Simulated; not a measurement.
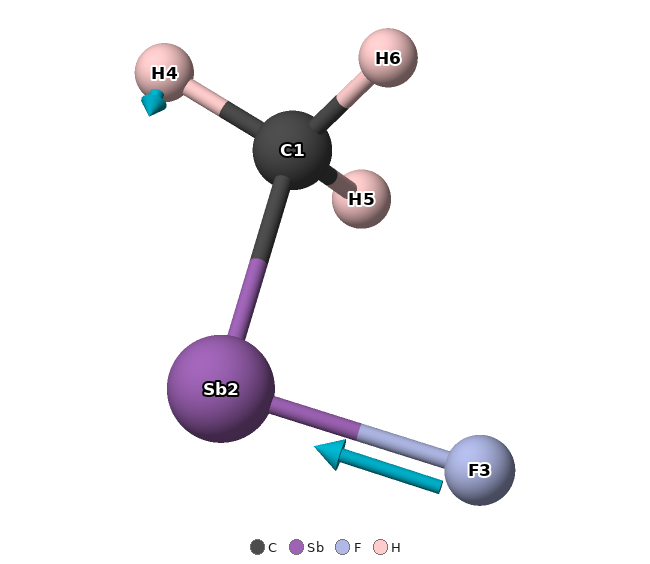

The arrows show one normal mode. State: neutral, doublet. Harmonic vibrations computed with UKS PBE0-D4/def2-TZVP, core potentials on Sb at a stationary point of the same level.

Question: What kind of motion is it?

Answer: Mostly Sb–F stretching.

Question: At what wavenumber does it lie?

Answer: 602 cm⁻¹; it is mode 4 of 12 counted from the lowest.

The PBE0-D4/def2-TZVP vibrational analysis behind this (6 atoms in its input) needed 2.4 min on 2 threads (processor not recorded). The program was a development build.
